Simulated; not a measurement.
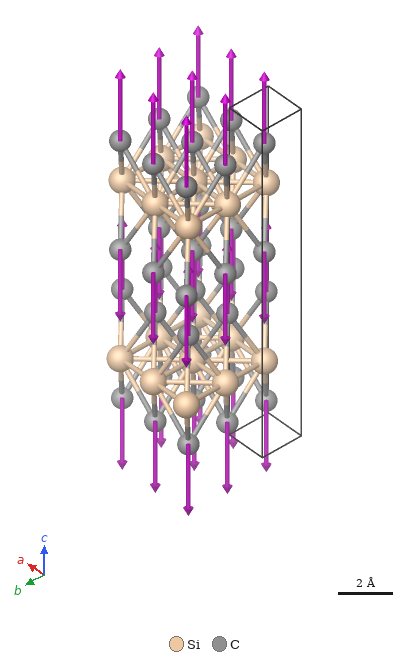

A relaxation of crystalline SiC₂ (a generated structure, set up in P6_3/mmc) (coarse preliminary run). The starting structure is drawn; purple arrows show the displacements (the part carried along by the change of the cell is left out), magnified 3 times.

Style: ball-and-stick. Shown: the cell of the calculation, repeated 3 × 3 × 1 with one cell outlined, from a free direction.

The calculation used an electronic-structure code, DFT PBE, scalar-relativistic, plane waves, PAW. Settings: plane-wave cutoff 420 eV; k-point mesh 6 × 6 × 2; occupations gaussian; smearing width 0.1 eV; no spin polarisation; cell and atoms relaxed; force threshold 0.04 eV/Å; at most 70 steps.

> Which element moves most?

Carbon: up to 0.96 Å, against 0.00 Å for silicon.

> What happened in the run?

The energy falls by 3249 meV per atom in 16 accepted moves (20 points after the start). Largest force component: 0.12 eV/Å at the start, 0.00075 eV/Å at the end. Pressure: −21.89 GPa at the start and −0.01 GPa at the end. The line search rejected the trial steps at points 13, 15 of the run, counted from 0. The SCF was repeated twice at an unchanged geometry on a basis and grid sized afresh for the cell, which shifted the energy by 2.1 meV per atom at most. The largest moves relative to the cell, 0.96 Å, are those of C atoms. Si stays in place. The volume changes by −38.0 %, with a = b 2.688 → 2.560 Å (−4.8 %), c 13.051 → 8.915 Å (−31.7 %). Some distances before and after: C–Si 4.350 → 2.016 Å, C–C 2.672 → 1.538 Å, C–Si 2.672 → 2.854 Å, Si–Si 2.688 → 2.560 Å. New near contacts form: C–C (2.67 → 1.54 Å), C–Si (4.35 → 2.02 Å). The space group stays P6_3/mmc (No. 194).

Limits of the set-up: the k-point mesh may be coarse for a cell with partly filled bands.

The PBE cell relaxation behind this (6 atoms in its input) took 17 s of wall time on one thread of Intel Xeon 6975P-C (Granite Rapids), with a peak memory of 0.36 GiB. The command was `dft run input.yaml --threads 1 --pin off --max-ram 2560MiB --backend cpu --events-out ev --progress --plain --runs-dir out`. The host was shared, and the program was a development build.
